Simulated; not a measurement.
## Electronic structure of C2H2BrF3 in real space

The calculation's input:

```
crystal:
  periodic: [false, false, false]
  atoms:
    - symbol: C
      position_ang: [-0.905113, 0.117938, 0.938896]
    - symbol: C
      position_ang: [0.047728, -0.840013, 1.650924]
    - symbol: Br
      position_ang: [0.638877, -0.165272, 3.402489]
    - symbol: F
      position_ang: [-2.040648, 0.330973, 1.644398]
    - symbol: F
      position_ang: [-1.256536, -0.436074, -0.258885]
    - symbol: F
      position_ang: [-0.332184, 1.318202, 0.686508]
    - symbol: H
      position_ang: [0.945430, -0.988408, 1.027143]
    - symbol: H
      position_ang: [-0.463745, -1.803305, 1.816616]
basis:
  gaussian:
    orbitals: def2-SVPD
hamiltonian:
  xc: pbe0
output: {forces: true, orbitals: {seedname: orbitals}}
```

Launched as:

```sh
dft run input.yaml --threads 2 --pin off --max-ram 4350MiB --events-out events.jsonl --progress --plain --runs-dir runs
```

Geometry: BLYP-D3(BJ)/def2-SVP.

Level of theory: isolated molecule in a Gaussian basis; Kohn-Sham density functional theory, functional PBE0.

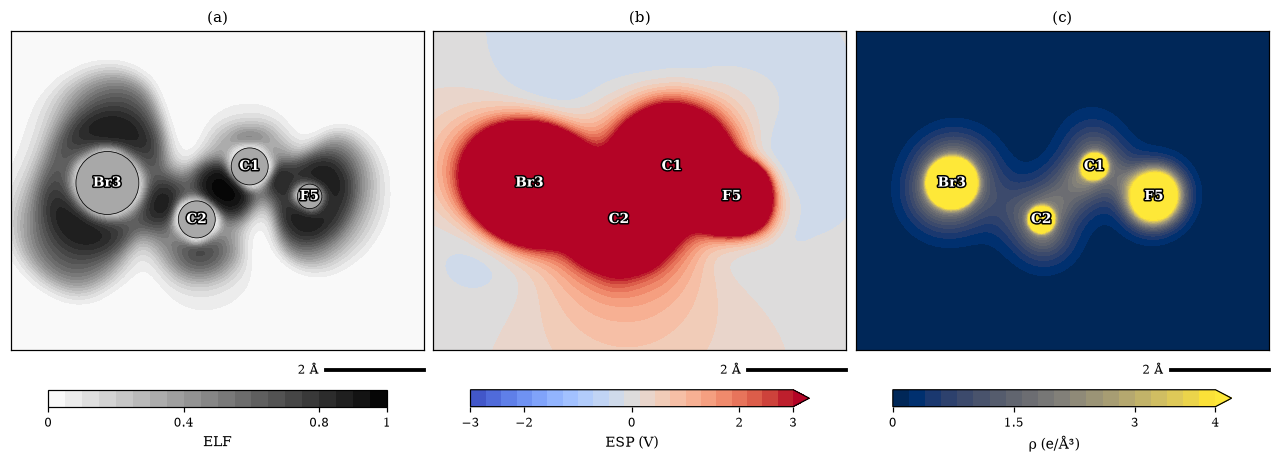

Figure 1. (a) ELF; (b) electrostatic potential; (c) electron density on the plane of atoms C2, C1 and F5. Grey discs cover the atomic cores in the ELF map.

Interpret the plot.

Atoms in the plane: C, Br and F. C–F (1.37 Å): ρ is about 2.2 e/Å³ halfway, with its minimum of 1.8 e/Å³ about 0.5 Å from C; the ELF peaks at about 0.85 between the atoms (a polar covalent bond). C–C (1.53 Å): ρ at the midpoint is about 1.8 e/Å³; the ELF peaks at about 1 between the atoms; localised, covalent bonding. C–Br (1.97 Å): ρ is about 0.98 e/Å³ halfway; the ELF peaks at about 0.90 between the atoms; localised, covalent bonding. The ELF also peaks beside Br3 and F5, away from the bonds: lone-pair regions. In this plane, outside the dense part of the molecule, the potential is most negative (−0.4 V) near Br3.

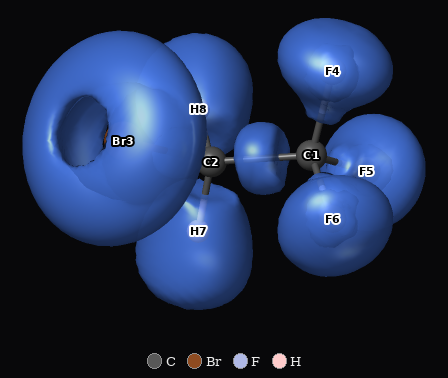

Figure 2. Isosurface of the ELF at 0.75 (blue), seen from one side. Core shells and regions of very low density are left out.

Describe the localisation domains.

The ELF exceeds this value in one region between bonded Br–C atoms (shared pairs), one region between bonded C–C atoms (shared pairs), two regions around hydrogen nuclei, three regions on F in which the atom's valence shell and bonds are merged and one ring or bowl of non-bonding electrons around Br.


C–F (1.35 Å): the ELF peaks at about 0.80 between the atoms, as expected for a polar covalent bond.

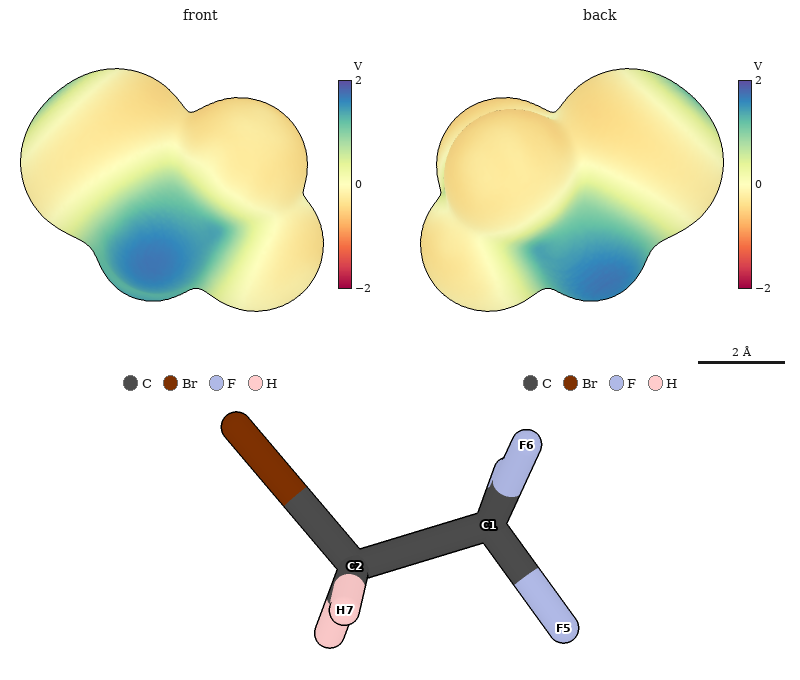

Figure 3. The electrostatic potential painted on the density surface at 0.002 e/bohr³, seen from the front and from behind; the colour scale runs from red (negative) to blue (positive). The bare structure is drawn below in the same view.

Where is the surface potential most negative and most positive?

The most negative region (about −0.5 V) lies over Br3, F4 and F6, the most positive (about +1.7 V) over H7 and H8. Br3 shows a σ-hole: about +1.1 V at the tip opposite its bond, against about −0.3 V on its flanks.

How polar is the molecule by this calculation?

Its dipole moment is 1.92 D.

Timing: the run behind this (8 atoms in its input) needed 14 s of wall time on 2 threads of Intel Xeon at 2.5 GHz (Skylake/Cascade Lake). The host was shared, and the program was a development build.
